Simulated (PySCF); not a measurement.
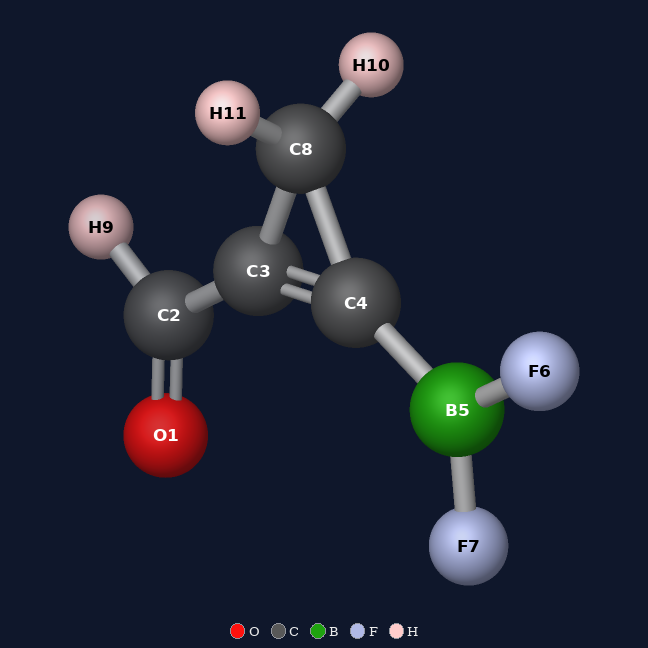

The computed structure is the end point of a GFN2-xTB optimisation. No frequency run is at hand to confirm it as a minimum. Electric field gradients from the ground-state density, B3LYP/pcJ-1 (PySCF 2.14.0), non-relativistic apart from any core potentials.

Give the largest field-gradient component, the quadrupole coupling constant and the asymmetry for 17O at O1 (Q = −25.6 mb), 11B at B5 (Q = 40.59 mb), 2H at H9 (Q = 2.86 mb), 2H at H10 (Q = 2.86 mb).

| atom | V_zz (a.u.) | e²qQ/h (MHz) | η |
| --- | --- | --- | --- |
| O1 | −2.154 | 12.96 | 0.62 |
| B5 | 0.311 | 2.96 | 0.57 |
| H9 | 0.260 | 0.175 | 0.03 |
| H10 | 0.311 | 0.209 | 0.08 |

The geometry is semi-empirical. Around B such bond lengths and angles can be off by a tenth of an ångström or more and by several degrees, and values that hang on the shape move with them.

Time and hardware: the B3LYP/pcJ-1 indirect spin-spin coupling run behind this (11 atoms in its input) took 90 s (wall time) on one thread of Arm Neoverse N1, with a peak memory of 0.89 GiB. The host was shared with other jobs.
